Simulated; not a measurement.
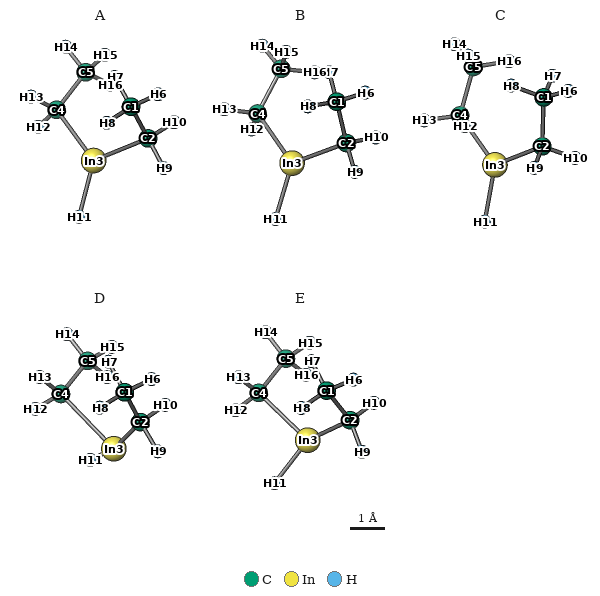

5 geometries from one relaxation of C₄H₁₁In (coarse preliminary run), in shuffled order. Style: ball-and-stick. Shown from a free direction.

The start comes from a force field.

The calculation used RKS PBE-D4/def2-SVP. Settings: force threshold 0.03 eV/Å; at most 200 steps.

Put them in the order of the run, from the start to the converged end.

Answer. D, E, A, B, C. They are steps 0, 5, 9, 20, 36, at +3228.5 kJ/mol, +100.1 kJ/mol, +4.00 kJ/mol, +1.82 kJ/mol relative to the last. After 34 accepted moves (36 points after the start) the energy has fallen by 3228.5 kJ/mol. Largest force component: 91 eV/Å at the start, 0.0022 eV/Å at the end. The line search rejected the trial steps at points 26, 31 of the run, counted from 0. The forces were under the threshold at step 13 (counted from 0), but the run went on from there. H15 moves most after the best rigid fit: 1.58 Å. By element the largest moves are H 1.58 Å, C 0.74 Å, In 0.57 Å. Some distances before and after: In3–H11 0.792 → 1.766 Å, C2–In3 1.669 → 2.207 Å, In3–C4 2.461 → 2.207 Å, C4–H13 1.219 → 1.113 Å. Among the angles between lasting bonds that change: C4–In3–H11 70.5° → 118.5°, C2–In3–C4 104.4° → 122.8°, C2–In3–H11 134.7° → 118.7°.

Timing: the run behind this (16 atoms in its input) took 62 s on 4 threads of Arm Neoverse V2. Command: `dft run in.yaml --threads 4 --pin off --events-out ev --progress --plain --max-ram 11315MiB`. The host was shared with other jobs. The program was a development build.
